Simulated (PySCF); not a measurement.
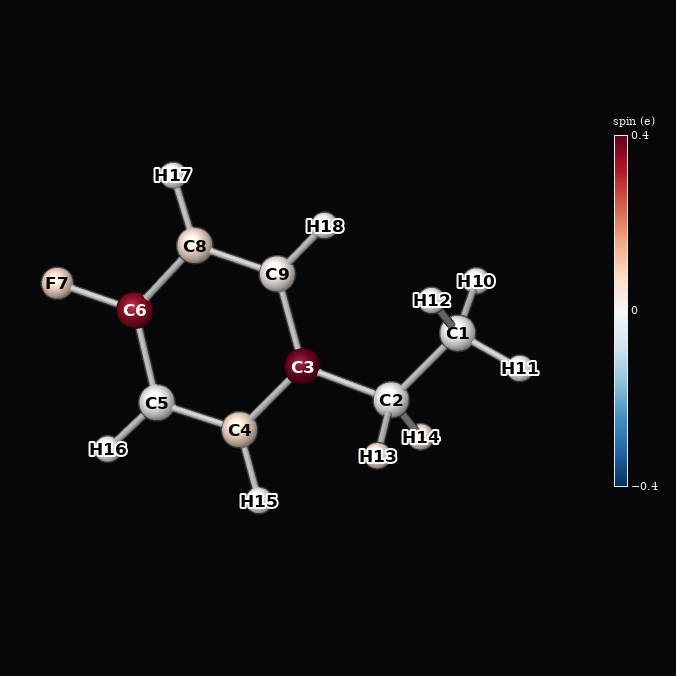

Atoms are coloured by their Mulliken spin populations. The species has charge +1 and is a spin doublet. Computed geometry: PBE0-D3(BJ)/def2-SVP optimisation. No frequency run is at hand to confirm it as a minimum. Properties computed with UKS B3LYP, IGLO-III on C F, pcH-1 on H, non-relativistic (PySCF 2.14.0).

List the Mulliken spin populations.

```
atom  value (e)
  C1       0.00
  C2      −0.01
  C3       0.39
  C4       0.06
  C5      −0.01
  C6       0.36
  F7       0.07
  C8       0.05
  C9       0.02
 H10       0.00
 H11       0.00
 H12       0.00
 H13       0.04
 H14       0.04
 H15       0.00
 H16       0.00
 H17       0.00
 H18       0.00
```

Mulliken values depend strongly on the basis set.

Time and hardware: the PySCF run behind this (18 atoms in its input) took 2.7 min of wall time on one thread (processor not recorded).
